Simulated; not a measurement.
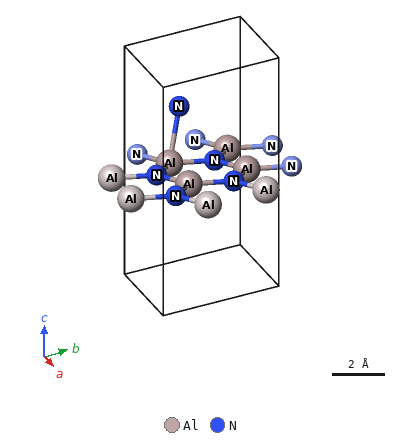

*The structure (ball-and-stick view of the cell of the calculation, with the vacuum cut short, seen slightly off an axis; neighbours outside the cell are drawn fainter).*

Near neighbours in the crystal (not all of them lie inside the picture): Al has 4 N at 1.80 to 2.26 Å; Al has 3 N at 1.80 Å; N has 3 Al at 1.80 Å; N has 1 Al at 2.26 Å.

# Run report: Al$_{4}$N$_{5}$, single-point calculation

The run: single-point calculation of Al$_{4}$N$_{5}$ (slab, 9 atoms in the cell). Method and program: DFT, PBE, dispersion d3bj, plane waves, PAW, PAW set soft_1, spin-polarised.

Figures and captions count atoms from 1; the log counts them from 0 in places.

## The program's output
```
Engine: dft, x86_64-unknown-linux-gnu
Pseudopotentials: kind: paw
Pseudopotential: Al, paw, valence charge 3, recommended cutoff 420 eV (normal), [file]
Pseudopotential: N, paw, valence charge 5, recommended cutoff 420 eV (normal), [file]
Functional definition: PBE
  parameter kappa = 0.804
  parameter beta = 0.06672455060314922
  exchange = pbe_x(kappa = kappa, mu = beta*pi^2/3)
  correlation = pbe_c(beta = beta)
Crystal: 9 atoms, lattice volume = 523.038 Å³
Basis set: ecut = 420 eV, 10251 PW (Γ), exchange–correlation on 90×90×216 points (8 copies of the dense FFT grid, shifted against one another)
Bands: 29, of which v1, the nominal top of the filled ones, is band 19 counted from 1 (18 counted from 0)
Symmetry: 1 space group operations
k-points: 20 of 36 (time reversal used)
Non-local potential: Al, projectors of the file, l = 0: 2, l = 1: 2, l = 2: 1
Non-local potential: N, projectors of the file, l = 0: 2, l = 1: 2, l = 2: 1
PAW form: soft (Blöchl's): semilocal exchange-correlation on the pseudo side does not see the compensation charge
PAW one-centre angular grid: Al, 110 points (default); XC on 64 Gauss nodes
PAW one-centre angular grid: N, 110 points (default); XC on 64 Gauss nodes
Initial density: superposition of atomic densities (neutral atoms: chi_scale 0, normalization atom)
Starting moments: Σ|m| = 3 μB on 1 of 9 sites
Initial wavefunctions: pseudopotential atomic-orbital guess
Functional: x = pbe(κ = 0.804, μ = 0.2195149727645171), c = pbe(β = 0.06672455060314922)
SCF iter   1: F=—  HF=-4088.151884 eV  |F-HF|=—  |Δ(HF+E_count)|=         —  Δρ=4.30e-2 (↑4.30e-2 ↓4.20e-2)  dr2=5.27e1  dr2_m=3.41e-2  M=3.000 μB ∫|m|=3.005 μB  β_m=0.30  ethr=1.00e-1  p=0.000 e·Å  D=7.28e-7 V/Å  ΔV_dip=-0.00 eV  dr2_dipole=1.16e-2  V_vac-E_F(+/−)=8.03/8.03 eV  ⟨swp⟩=4.8  Hψ=3978  notcnv=0
efield: sawtooth ramp at fractional position 0.8089 (placed from the atoms, in the widest stretch of the axis that holds none; the zero of the levels goes with the place), width 0.0400; the density the first Hamiltonian is built on has a dipole p = 0.000 e·Å; the dipole correction subtracts the counter field D = 7.28e-7 V/Å, which shifts the + side's vacuum level by -0.00 eV against the − side's; the planar-averaged density in the ramp window peaks in size at 1.7e-6 e/Å³
preconditioner: auto → Resta (q_TF=auto, 1.755 Å⁻¹)  ε∞=1.7  [insulator: Δε(μ)=2.704 eV  Ē_g=10.780 eV  σ=0.050 eV  W_gap=1.00  n_scr=50 (ndim 8)  ℏωp=8.7 eV  f_vac=0.627  D(μ)=0.00/eV (n_scr^D=0)  ε∞_Penn≈1.7  vacuum switching on, ρ_ref=8.4e-3 e/Å³]
spin=Collinear: Resta preconditioning applied to the charge; magnetization (m = ρ↑ − ρ↓) channel mixes plain (no charge-response kernel on spin).
SCF iter   2: F=—  HF=-4073.916507 eV  |F-HF|=—  |Δ(HF+E_count)|=    1.42e1  Δρ=1.35e-2 (↑1.35e-2 ↓1.29e-2)  dr2=5.03e0  dr2_m=3.96e-2  M=3.000 μB ∫|m|=3.020 μB  β_m=0.30  ethr=1.00e-1  p=0.043 e·Å  D=1.49e-2 V/Å  ΔV_dip=-0.23 eV  dr2_dipole=8.07e-3  V_vac-E_F(+/−)=6.76/6.99 eV  ⟨swp⟩=3.0  Hψ=2728  notcnv=0  κ⁻¹=1.0e0(r=1)
SCF iter   3: F=—  HF=-4072.976598 eV  |F-HF|=—  |Δ(HF+E_count)|=   9.40e-1  Δρ=1.09e-2 (↑8.46e-3 ↓1.09e-2)  dr2=1.06e0  dr2_m=5.53e-2  M=3.000 μB ∫|m|=3.022 μB  β_m=0.30  ethr=1.36e-2  p=-0.021 e·Å  D=-7.33e-3 V/Å  ΔV_dip=0.11 eV  dr2_dipole=1.77e-2  V_vac-E_F(+/−)=5.86/5.75 eV  ⟨swp⟩=6.2  Hψ=3536  notcnv=0  defer=88  κ⁻¹=8.7e-3(r=2)
SCF iter   4: F=—  HF=-4072.893473 eV  |F-HF|=—  |Δ(HF+E_count)|=   8.31e-2  Δρ=5.45e-3 (↑5.45e-3 ↓2.84e-3)  dr2=6.34e-1  dr2_m=1.58e-2  M=3.000 μB ∫|m|=3.027 μB  β_m=1.00  ethr=2.87e-3  p=-0.199 e·Å  D=-6.88e-2 V/Å  ΔV_dip=1.07 eV  dr2_dipole=3.35e-2  V_vac-E_F(+/−)=5.65/4.58 eV  ⟨swp⟩=6.2  Hψ=3466  notcnv=0  defer=33  κ⁻¹=3.9e-3(r=3)
SCF iter   5: F=—  HF=-4072.823513 eV  |F-HF|=—  |Δ(HF+E_count)|=   7.00e-2  Δρ=3.11e-3 (↑3.11e-3 ↓2.17e-3)  dr2=2.56e-1  dr2_m=2.22e-3  M=3.000 μB ∫|m|=3.034 μB  β_m=0.30  ethr=1.71e-3  p=-0.173 e·Å  D=-5.98e-2 V/Å  ΔV_dip=0.93 eV  dr2_dipole=1.22e-2  V_vac-E_F(+/−)=5.57/4.64 eV  ⟨swp⟩=3.8  Hψ=2439  notcnv=0  defer=26  κ⁻¹=2.4e-4(r=4)
iter 6 solved again at ethr=1.25e-5 eV; its pass at ethr=6.92e-4 eV (dr2=4.64e-3 eV) is discarded
SCF iter   6: F=—  HF=-4072.782005 eV  |F-HF|=—  |Δ(HF+E_count)|=   4.15e-2  Δρ=1.48e-3 (↑1.21e-3 ↓1.48e-3)  dr2=4.79e-3  dr2_m=7.40e-3  M=3.000 μB ∫|m|=3.037 μB  β_m=1.20  ethr=1.25e-5  p=-0.142 e·Å  D=-4.91e-2 V/Å  ΔV_dip=0.76 eV  dr2_dipole=2.34e-4  V_vac-E_F(+/−)=5.42/4.66 eV  ⟨swp⟩=3.6  Hψ=5676  notcnv=0  defer=22
Mixer restart at iter 6: flushing history
spin-set hold released at iteration 6 (site moments contracting): the magnetisation degrees of freedom join the quasi-Newton model from the next iteration; the mixer history was flushed
SCF iter   7: F=—  HF=-4072.791737 eV  |F-HF|=—  |Δ(HF+E_count)|=   9.73e-3  Δρ=6.59e-4 (↑3.53e-4 ↓6.59e-4)  dr2=8.62e-3  dr2_m=2.77e-4  M=3.000 μB ∫|m|=3.050 μB  β_m=1.20  ethr=1.25e-5  p=-0.150 e·Å  D=-5.18e-2 V/Å  ΔV_dip=0.80 eV  dr2_dipole=1.07e-3  V_vac-E_F(+/−)=5.50/4.70 eV  ⟨swp⟩=4.1  Hψ=2737  notcnv=0  defer=12  κ⁻¹=1.0e0(r=1)
density mixer auto → broyden: gapped, with many states about μ (density of states about μ 0.25 of a free-electron gas's, 50 screened modes)
SCF iter   8: F=—  HF=-4072.791047 eV  |F-HF|=—  |Δ(HF+E_count)|=   6.90e-4  Δρ=3.25e-4 (↑3.25e-4 ↓3.16e-4)  dr2=2.21e-3  dr2_m=1.80e-5  M=3.000 μB ∫|m|=3.053 μB  β_m=1.20  ethr=1.25e-5  p=-0.160 e·Å  D=-5.54e-2 V/Å  ΔV_dip=0.86 eV  dr2_dipole=1.62e-4  V_vac-E_F(+/−)=5.53/4.67 eV  ⟨swp⟩=4.9  Hψ=2295  notcnv=0  defer=16  κ⁻¹=3.5e-1(r=2)
SCF iter   9: F=—  HF=-4072.791684 eV  |F-HF|=—  |Δ(HF+E_count)|=   6.37e-4  Δρ=2.16e-4 (↑1.91e-4 ↓2.16e-4)  dr2=6.65e-4  dr2_m=2.58e-6  M=3.000 μB ∫|m|=3.054 μB  β_m=1.20  ethr=5.97e-6  p=-0.166 e·Å  D=-5.76e-2 V/Å  ΔV_dip=0.89 eV  dr2_dipole=3.93e-6  V_vac-E_F(+/−)=5.55/4.65 eV  ⟨swp⟩=3.9  Hψ=2163  notcnv=0  defer=35  κ⁻¹=1.6e-2(r=3)
SCF iter  10: F=—  HF=-4072.792361 eV  |F-HF|=—  |Δ(HF+E_count)|=   6.77e-4  Δρ=5.56e-5 (↑5.04e-5 ↓5.56e-5)  dr2=4.84e-5  dr2_m=2.56e-6  M=3.000 μB ∫|m|=3.055 μB  β_m=1.20  ethr=1.80e-6  p=-0.171 e·Å  D=-5.91e-2 V/Å  ΔV_dip=0.92 eV  dr2_dipole=5.64e-7  V_vac-E_F(+/−)=5.56/4.65 eV  ⟨swp⟩=4.3  Hψ=2601  notcnv=0  defer=33  κ⁻¹=2.1e-3(r=4)
SCF iter  11: F=—  HF=-4072.792418 eV  |F-HF|=—  |Δ(HF+E_count)|=   5.76e-5  Δρ=2.70e-5 (↑2.53e-5 ↓2.70e-5)  dr2=1.60e-5  dr2_m=8.88e-8  M=3.000 μB ∫|m|=3.056 μB  β_m=1.20  ethr=1.31e-7  p=-0.172 e·Å  D=-5.95e-2 V/Å  ΔV_dip=0.92 eV  dr2_dipole=3.48e-7  V_vac-E_F(+/−)=5.56/4.64 eV  ⟨swp⟩=3.5  Hψ=2321  notcnv=0  defer=18  κ⁻¹=7.5e-4(r=5)
SCF iter  12: F=—  HF=-4072.792427 eV  |F-HF|=—  |Δ(HF+E_count)|=   8.46e-6  Δρ=9.64e-6 (↑9.12e-6 ↓9.64e-6)  dr2=1.67e-6  dr2_m=7.80e-8  M=3.000 μB ∫|m|=3.056 μB  β_m=1.20  ethr=4.33e-8  p=-0.172 e·Å  D=-5.95e-2 V/Å  ΔV_dip=0.92 eV  dr2_dipole=2.31e-8  V_vac-E_F(+/−)=5.56/4.64 eV  ⟨swp⟩=3.3  Hψ=2152  notcnv=0  defer=3  κ⁻¹=1.6e-4(r=6)
SCF iter  13: F=—  HF=-4072.792427 eV  |F-HF|=—  |Δ(HF+E_count)|=   6.65e-7  Δρ=4.51e-6 (↑4.49e-6 ↓4.51e-6)  dr2=2.57e-7  dr2_m=4.01e-9  M=3.000 μB ∫|m|=3.056 μB  β_m=1.20  ethr=4.52e-9  p=-0.172 e·Å  D=-5.94e-2 V/Å  ΔV_dip=0.92 eV  dr2_dipole=2.79e-9  V_vac-E_F(+/−)=5.56/4.64 eV  ⟨swp⟩=3.1  Hψ=2195  notcnv=0  defer=3  κ⁻¹=2.7e-5(r=7)
SCF iter  14: F=—  HF=-4072.792427 eV  |F-HF|=—  |Δ(HF+E_count)|=   5.53e-8  Δρ=2.06e-6 (↑2.06e-6 ↓1.99e-6)  dr2=6.56e-8  dr2_m=4.59e-10  M=3.000 μB ∫|m|=3.056 μB  β_m=1.20  ethr=6.96e-10  p=-0.172 e·Å  D=-5.94e-2 V/Å  ΔV_dip=0.92 eV  dr2_dipole=3.07e-10  V_vac-E_F(+/−)=5.56/4.64 eV  ⟨swp⟩=3.1  Hψ=2104  notcnv=0  defer=3  κ⁻¹=4.7e-6(r=8)
SCF iter  15: F=-4072.792427 eV  HF=-4072.792427 eV  |F-HF|=7.85e-9  |Δ(HF+E_count)|=   3.08e-8  Δρ=6.08e-7 (↑5.04e-7 ↓6.08e-7)  dr2=4.10e-9  dr2_m=3.43e-10  M=3.000 μB ∫|m|=3.056 μB  ethr=1.77e-10  p=-0.172 e·Å  D=-5.94e-2 V/Å  ΔV_dip=0.92 eV  dr2_dipole=1.75e-10  V_vac-E_F(+/−)=5.56/4.64 eV  ⟨swp⟩=3.1  Hψ=2315  notcnv=0  defer=3
SCF 1 converged in 15 iterations: F = -4072.792427 eV  dr2 = 4.10e-9
  Residual-converged pass: ⟨swp⟩=2.6  Hψ=2102  notcnv=0  max |occ|·‖R‖ = 6.6e-6 eV (tolerance 6.7e-6 eV)  dr2=4.38e-9  dr2_m=3.44e-10  dr2_onsite=1.12e-8  max |Δocc| = 8.8e-60
  greatest PAW one-centre occupation: 0.861 electrons in one spin orbital (limit 2), on the N atom at site 8 (counted from 0), in its partial waves of l = 0
```

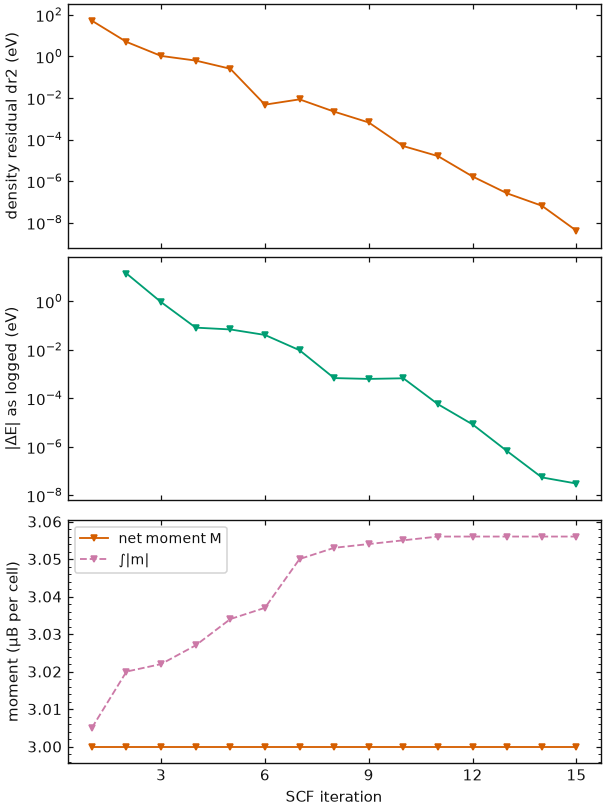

*Convergence of the self-consistent field: density residual dr2, size of the energy change and magnetic moment against the SCF iteration.*

The residual falls almost steadily, with no more than small rises. The net moment stays at 3.0 μB per cell.

```
this state was not tested for a lower state beside it, because the mixer in use, unlike msr1, does not test its closes by its own steps (another_mixer; see scf.mixing.algorithm and scf.lower_state_search)
SCF converged after 15 iterations
Magnetization: 3.0000 μB (20.0000 up, 17.0000 down)
Absolute magnetization: 3.0571 μB (∫|ρ↑−ρ↓|, with the PAW one-centre terms)
Spin contamination: 0.0066 ħ² per cell (⟨S²⟩ above its minimum at these occupations)
Per-site moments (μB) at R_I (Å): [(-0.0010244227945429363, 0.743308194260146), (0.0008491824603625926, 0.7433081942601463), (0.0003927371455868973, 0.743308194260146), (0.0018570645138723623, 0.7433081942601463), (0.04757734266013729, 0.743308194260146), (0.12911065680030687, 0.7433081942601463), (0.08147145390990276, 0.743308194260146), (0.009287253751426281, 0.7433081942601463), (2.1088465856927625, 0.9303746856583373)]
Free energy (F): -4072.792427 eV
Harris-Foulkes:  -4072.792427 eV  (|F-HF|=7.85e-9)
Internal energy: -4072.792427 eV  (E = F + TS)
E sigma→0 (E₀):  -4072.792427 eV
Fermi energy:    -2.884155 eV
Dipole field:    D = -0.059433 V/Å  (p = -0.171790 e·Å, saw-weighted, corrected)
Work function:   Φ+ = 5.5599 eV   Φ− = 4.6387 eV
Levels:          The Fermi level and band energies are counted from a zero that moves with the ramp; work functions are not
--- Per-component energies (eV) ---
  E_band       = -311.309545
  E_kinetic    = 731.306400
  E_local      = -7587.239192  (includes V_loc(G=0)·N_el)
  E_nonlocal   = 219.357408
  E_hartree    = 3466.176613
  E_xc         = -445.524822
  E_vxc        = -488.981520  (∫ρ·V_xc dr)
  E_paw        = -2519.000249  (= ΣΔE_a)
  E_vpaw       = -116.357242  (= ΣTr[D̂ρ^β])
  E_aug_tail   = 0.004254  (compensation charges beyond the density's cutoff)
  E_efield     = 0.005105  (sawtooth field / dipole correction)
  E_vefield    = -1.750654  (∫n·V_field dr)
  E_ewald      = 2062.976962
  E_disp       = -0.854906  (pairwise vdW)
  E_smearing   = -0.000000  (= −TS)
  E_closure    = 0.000000  (closes the sum)
  Σ components = -4072.792427   (vs F -4072.792427, Δ=0.00e0)
--- Forces (eV/Å), atoms counted from 1 ---
  atom   1  Al    -0.00170174    -0.07457095     0.88976699
  atom   2  Al    -0.17060204     0.06977497     0.13357852
  atom   3  Al    -0.04781782     0.05251033     0.13714590
  atom   4  Al     0.17532113     0.01135068     0.13434495
  atom   5  N      0.13868126    -0.08663874    -0.25167897
  atom   6  N      0.04483414     0.36042330    -0.60263360
  atom   7  N     -0.17776996    -0.14021050    -0.36461550
  atom   8  N     -0.00265843     0.00461157    -0.09310331
  atom   9  N      0.04171095    -0.19722887     0.01710390
  max |Σ_I F_I| component: 9.11e-5 eV/Å
--- Band table (eV; the first three rows and the last of 40) ---
  k-point 0 ↑: bands = ["-17.5629", "-16.7751", "-16.0156", "-15.8958", "-15.8356", "-8.5215", "-8.4544", "-8.3773", "-6.2702", "-5.6262", "-5.4960", "-5.1702", "-5.0727", "-4.9518", "-4.8555", "-4.3153", "-4.3030", "-3.7766", "-3.7405", "-3.5341", "-0.3206", "1.5857", "1.8582", "1.9433", "2.1975", "2.2426", "2.6861", "2.7360", "3.2906"]
  k-point 1 ↑: bands = ["-17.5092", "-16.7711", "-16.0813", "-15.9043", "-15.8728", "-8.3572", "-8.3229", "-8.1766", "-6.2366", "-5.7416", "-5.5478", "-5.2581", "-5.2149", "-4.9997", "-4.8781", "-4.6293", "-4.3678", "-3.8867", "-3.7690", "-3.5278", "-0.0684", "1.7069", "2.0028", "2.0530", "2.2957", "2.3572", "2.7017", "2.9486", "3.4420"]
  k-point 2 ↑: bands = ["-17.3812", "-16.7506", "-16.2861", "-15.9264", "-15.8987", "-8.0049", "-7.9901", "-7.5677", "-6.2973", "-5.9476", "-5.8880", "-5.6363", "-5.4361", "-5.3740", "-4.8674", "-4.7110", "-4.5067", "-4.1861", "-3.7733", "-3.5290", "0.5153", "1.9272", "2.0195", "2.2606", "2.3485", "2.7687", "2.8142", "3.4104", "3.7568"]
  k-point 19 ↓: bands = ["-16.6755", "-16.5861", "-15.8688", "-15.8316", "-13.0917", "-7.6575", "-7.6390", "-6.5706", "-6.5016", "-6.1483", "-6.1077", "-4.9906", "-4.9382", "-4.6775", "-4.6207", "-4.0638", "-3.8587", "-2.0972", "-1.5749", "-1.1832", "1.2780", "1.3825", "2.4498", "2.4853", "2.6490", "3.0015", "3.5240", "3.5767", "3.7272"]
```

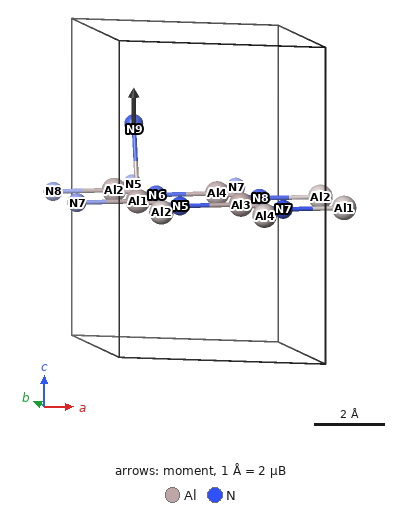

*Magnetic moments of the sites as black arrows (ball-and-stick view of the cell of the calculation, with the vacuum cut short, seen slightly off an axis; neighbours outside the cell are drawn fainter; atoms are numbered from 1 in the order of the input); small moments hardly show. The run is collinear, so the axis drawn is arbitrary.*

Site moments: N9 (2.11 μB); N6 (0.13 μB); N7 (0.08 μB). They are counted near the atoms and needn't add up to the moment of the cell.

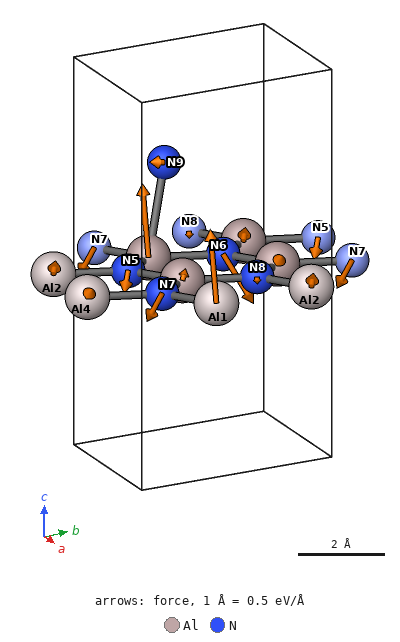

*Forces on the atoms as orange arrows (ball-and-stick view of the cell of the calculation, with the vacuum cut short, seen slightly off an axis; neighbours outside the cell are drawn fainter; atoms are numbered from 1 in the order of the input).*

The largest act on Al1 (0.89 eV/Å); N6 (0.70 eV/Å); N7 (0.43 eV/Å); N5 (0.30 eV/Å). The geometry is not a stationary point of this energy.

This output came from the following input.

## The input
```yaml
crystal:
  lattice:
    - [6.2421699814, 1.0e-10, 0.0]
    - [-3.1210849907, 5.4058777786, 0.0]
    - [0.0, 0.0, 15.5]
  atoms:
    - { symbol: Al, position: [0.1666666667, 0.3333333333, 0.2580645161] }
    - { symbol: Al, position: [0.1666666667, 0.8333333333, 0.2580645161] }
    - { symbol: Al, position: [0.6666666667, 0.3333333333, 0.2580645161] }
    - { symbol: Al, position: [0.6666666667, 0.8333333333, 0.2580645161] }
    - { symbol: "N", position: [0.3333333333, 0.1666666667, 0.2580645161] }
    - { symbol: "N", position: [0.3333333333, 0.6666666667, 0.2580645161] }
    - { symbol: "N", position: [0.8333333333, 0.1666666667, 0.2580645161] }
    - { symbol: "N", position: [0.8333333333, 0.6666666667, 0.2580645161] }
    - { symbol: "N", position: [0.1666666667, 0.4166666667, 0.3996547659], spin: 3.0 }
kpoints:
  mp_grid: { grid: [6, 6, 1] }
hamiltonian:
  xc: pbe
  pseudopotentials: { kind: paw, paw: { folder: soft_1 } }
  dispersion: d3bj
scf:
  occupations: { method: gaussian, width: 0.05 }
  eigensolver: { kind: davidson }
output:
  forces: true
  eigenvalues: true
magnetization:
  spin_polarized: true
efield:
  axis: 3
  dipole_correction: true
  ramp_width: 0.04
```

Command:
```bash
dft run input.yaml --threads 1 --pin off --max-ram 3072MiB --backend cpu --events-out ev --progress --plain --runs-dir out
```

## Summary

| quantity | value |
| --- | --- |
| outcome | converged |
| electrons treated | 37 |
| free energy | −4072.7924 eV |
| Fermi energy | −2.884 eV |
| gap on the k-point mesh | 1.12 eV |
| net moment of the cell | 3.00 μB |
| integrated absolute moment | 3.06 μB |
| largest force (length of the vector) | 0.893 eV/Å |
| hardware | 1 thread of Intel Xeon @ 2.50GHz (Skylake/Cascade Lake), 32 GiB of memory available, shared host |
| wall time | 87 s |
| peak memory | 0.82 GiB |

## Notes

Settings chosen away from the usual ones: scf.eigensolver.kind set to davidson; basis.ecutwfc removed. The program warns: the state was not tested for a lower one.
